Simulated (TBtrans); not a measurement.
# Tetrafluorobenzenedithiol between adatoms on two Al(111) faces, 3 x 3 cell: one junction, two ways to compute it

The conductance of tetrafluorobenzenedithiol between adatoms on two Al(111) faces, 3 x 3 cell, counted for one cell of the surface net, at zero bias, for electrons of each energy, on one geometry (PBE, SIESTA), by DZP basis; SZP basis. SZ, SZP and DZP are atomic-orbital bases of growing size. The atoms stand where they were built, without relaxation. Both spins are treated alike.

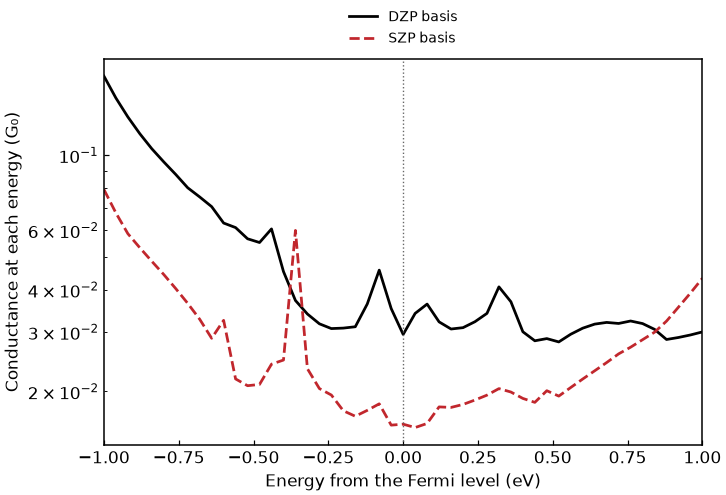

| run | conductance at the Fermi level (G₀ = 2e²/h) |
| --- | --- |
| DZP basis | 0.0295 |
| SZP basis | 0.0160 |

At the Fermi level the largest conductance, 0.0295 G₀ (DZP basis), is 1.8 times the smallest, 0.0160 G₀ (SZP basis). Elsewhere in the window they part by up to a factor of 2.8. Peaks and dips narrower than the step between energies can be missed or misdrawn.

Wall times in the study that this comes from, which may hold more runs than are used here (TBtrans, transmission, PBE, Al37C3SF2, 86 atoms, k-mesh 4×4×2, transverse mesh 4×4), all on 4 MPI ranks of Arm Neoverse V1, shared host:

| basis | wall time |
| --- | --- |
| DZP | 9.9 min |
| SZP | 3.4 min |

Each time is that of one step. Some steps read the files of earlier runs, which need not all be listed here.
